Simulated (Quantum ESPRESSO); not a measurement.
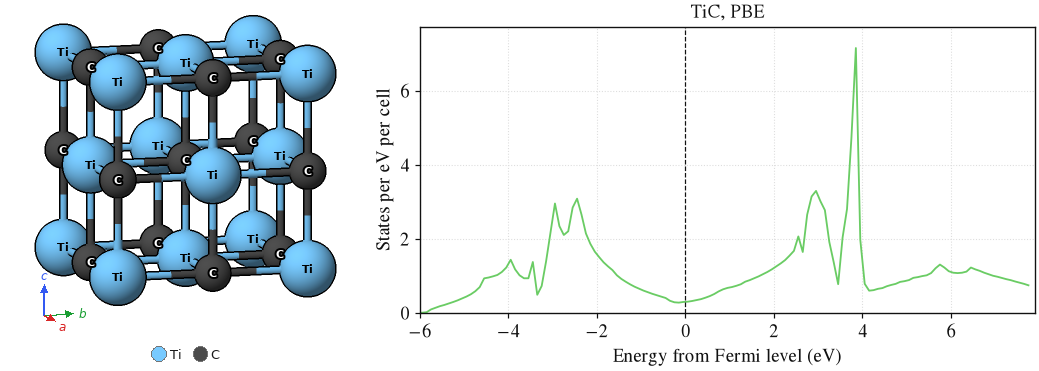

Density of states, beside the structure. Energies are counted from the Fermi level.

Calculation on rocksalt TiC, space group Fm-3m, 2 atoms in the primitive cell; cubic a = 4.330 Å.

Level of theory: PBE, SSSP 1.3 efficiency PBE, no spin polarisation, no spin-orbit coupling, 20×20×20 k mesh in the self-consistent step, 748 eV cutoff, cold smearing of 0.1 eV; code Quantum ESPRESSO.

Q: What is the density of states at the Fermi level?

A: It is a metal. The density of states at the Fermi level is about 0.29 per eV and cell (mean within 0.25 eV), or 0.15 per atom.

The density of states was taken with the optimised tetrahedron method.

The Quantum ESPRESSO run behind this (2 atoms in its input) took 1.8 min on 4 MPI ranks of Intel Xeon Platinum 8375C (Ice Lake). The host was shared with other jobs, which can slow a run. Quantum ESPRESSO was version 7.5.
